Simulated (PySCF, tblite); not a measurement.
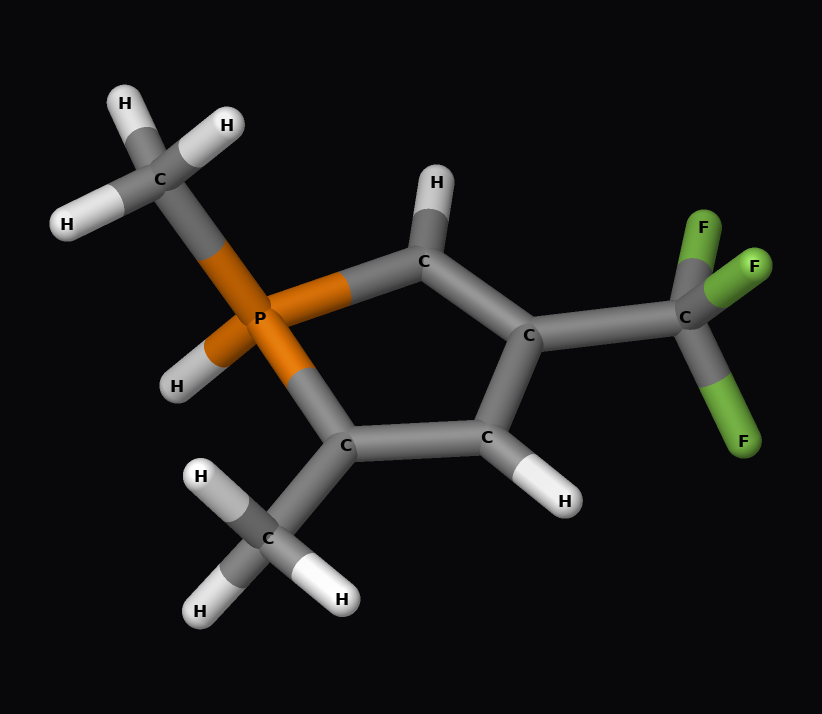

A stick model of a molecule. Every bond is drawn as one stick, whatever its order.

Charge +1, singlet. The geometry was computed by an optimisation with GFN2-xTB. A GFN2-xTB frequency run at this geometry shows a minimum.

Question: Which formula does it have?

Answer: C7H9F3P(+), 20 atoms: 7 carbon, 9 hydrogen, 3 fluorine and 1 phosphorus.

Question: Count the bonded pairs by element.

Answer: 8 C–H, 5 C–C, 3 C–F, 3 C–P, 1 P–H.

Question: Which point group does it belong to?

Answer: C1.

Question: What is its SMILES?

Answer: CC1=CC(C(F)(F)F)=C[P@@H+]1C

Question: Does it have rings?

Answer: Independent rings (smallest set): 1 of 5 members.

The parts below concern this one geometry. Atoms keep their numbers from picture to picture.

### Geometry

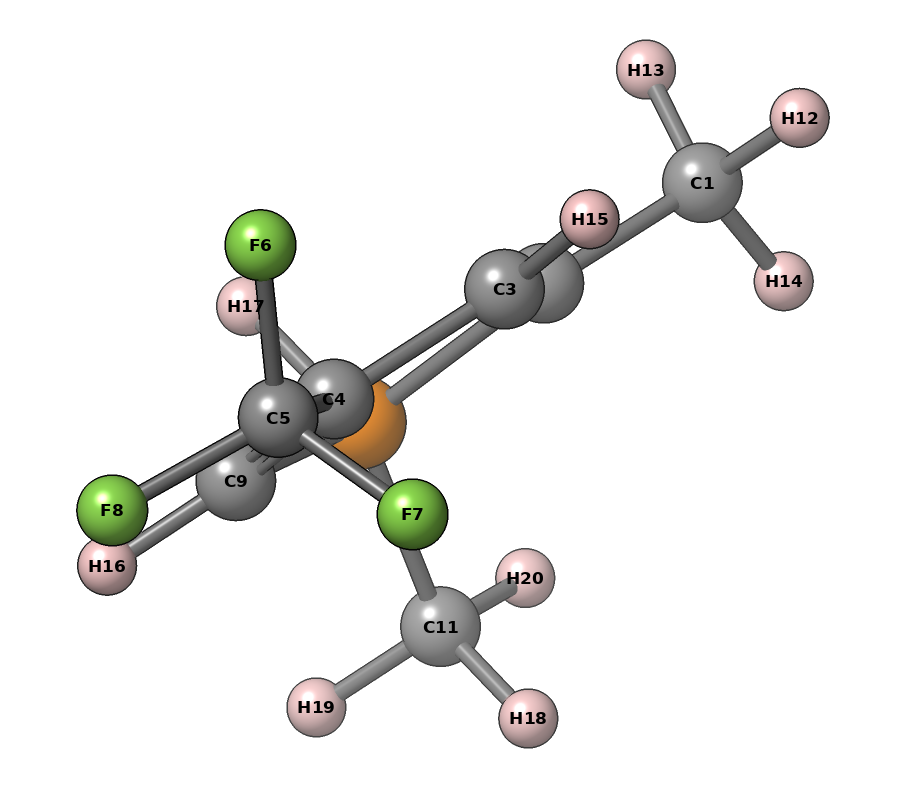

C4 lies behind C5. The molecule seen a little off the C5–C4 bond, C5 in front. Distant atoms are faded towards the background colour. A GFN2-xTB frequency run at this geometry shows a minimum.

Question: What is the torsion angle F6–C5–C4–C3? The sign is positive where the front bond must turn clockwise to cover the back bond.

Answer: 55°, synclinal (gauche).

### Ring current

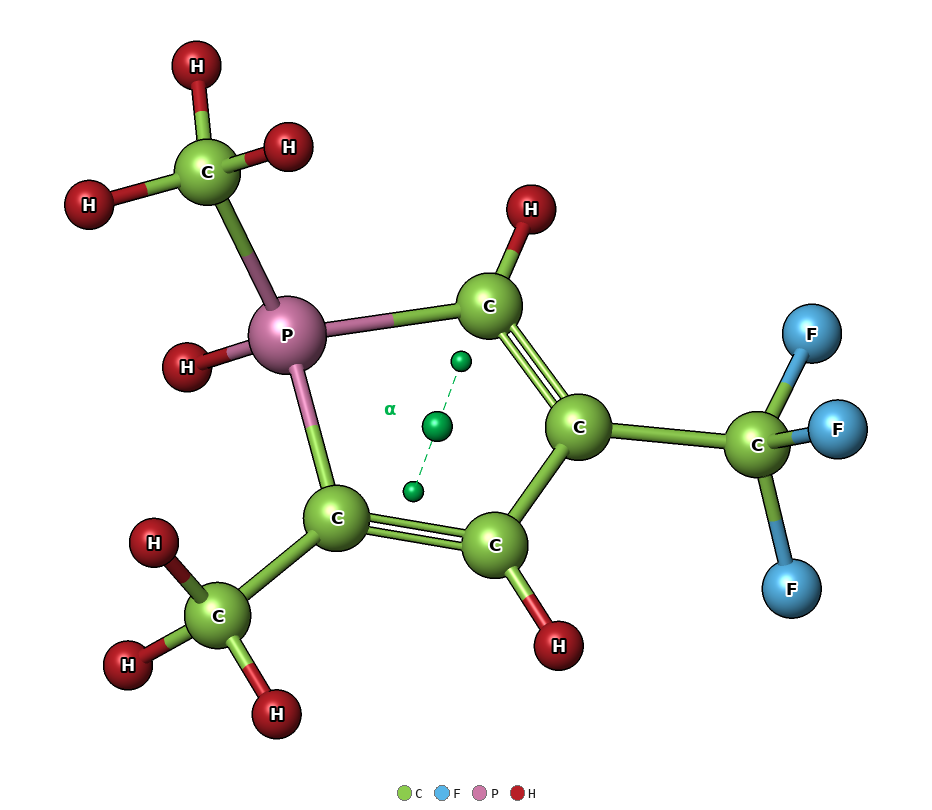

The small points mark where nucleus-independent chemical shifts (NICS) were computed: at the centre of each lettered ring and 1 Å above and below it. A GFN2-xTB frequency run at this geometry shows a minimum. Method: GIAO PBE0/pcSseg-1 NMR shielding, non-relativistic, gas phase (PySCF 2.14.0).

Give NICS(0), NICS(1) and the out-of-plane component NICS(1)zz for each ring (means of the two sides).

| ring | members | NICS(0) | NICS(1) | NICS(1)zz |
| --- | --- | --- | --- | --- |
| α | C4P | −0.2 | −2.6 | 1.8 |

Values in ppm.

Question: What do the values say about the ring currents?

Answer: Ring α: weak, as in a non-aromatic ring. NICS is one index among several.

### Electronic properties

A GFN2-xTB frequency run at this geometry shows a minimum. Method: PBE0/pcSseg-1, gas phase (PySCF 2.14.0).

Predict the main results.

- HOMO energy (Kohn–Sham orbital): −12.09 eV
- LUMO energy (Kohn–Sham orbital): −7.20 eV
- HOMO–LUMO gap: 4.88 eV

### NMR shielding

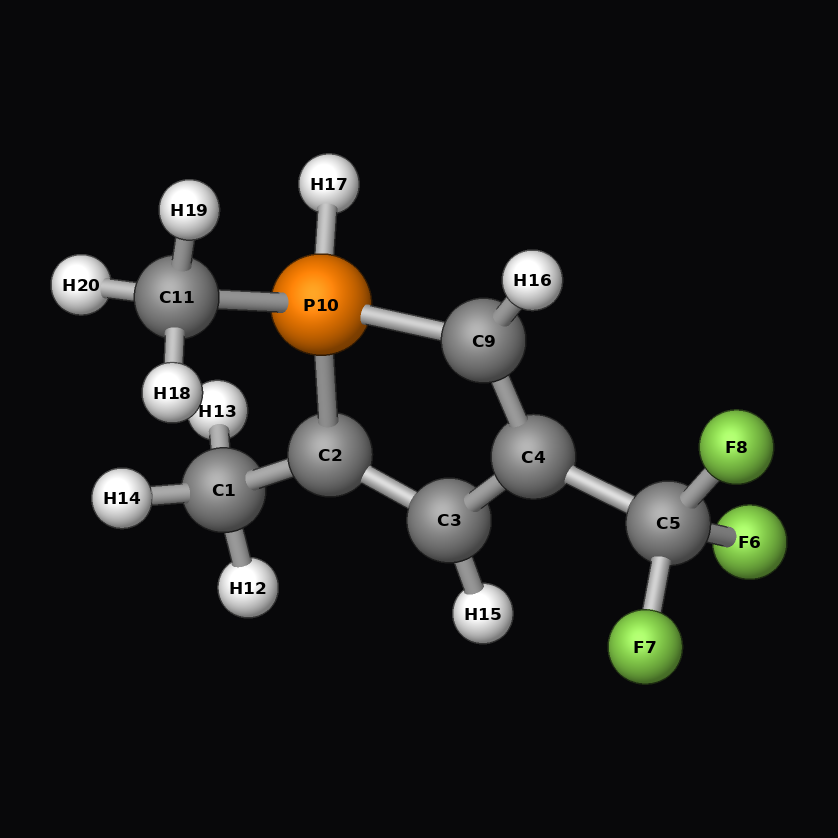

A GFN2-xTB frequency run at this geometry shows a minimum. Method: GIAO PBE0/pcSseg-1 NMR shielding, non-relativistic, gas phase (PySCF 2.14.0). Principal shieldings σ11 ≤ σ22 ≤ σ33, span Ω = σ33 − σ11, skew κ = 3(σiso − σ22)/Ω.

Give the shielding tensors of the C atoms.

| atom | σ11 | σ22 | σ33 | σiso | Ω | κ |
| --- | --- | --- | --- | --- | --- | --- |
| C1 | 149.5 | 170.9 | 185.9 | 168.8 | 36.4 | −0.17 |
| C2 | −56.7 | 43.9 | 131.4 | 39.5 | 188.2 | −0.07 |
| C3 | −75.7 | 42.3 | 132.4 | 33.0 | 208.0 | −0.13 |
| C4 | −92.8 | 27.8 | 115.7 | 16.9 | 208.5 | −0.16 |
| C5 | 45.9 | 61.1 | 70.9 | 59.3 | 25.0 | −0.22 |
| C9 | −25.7 | 76.0 | 152.4 | 67.6 | 178.1 | −0.14 |
| C11 | 177.6 | 180.0 | 192.0 | 183.2 | 14.4 | 0.66 |

Shieldings and span in ppm.

The geometry is semi-empirical. Around P such bond lengths and angles can be off by a tenth of an ångström or more and by several degrees, and values that hang on the shape move with them.

Wall time with 20 atoms in the input: PBE0/pcSseg-1 NMR shielding in PySCF, 60 s, on one thread of Arm Neoverse V2. The hosts were shared with other jobs.
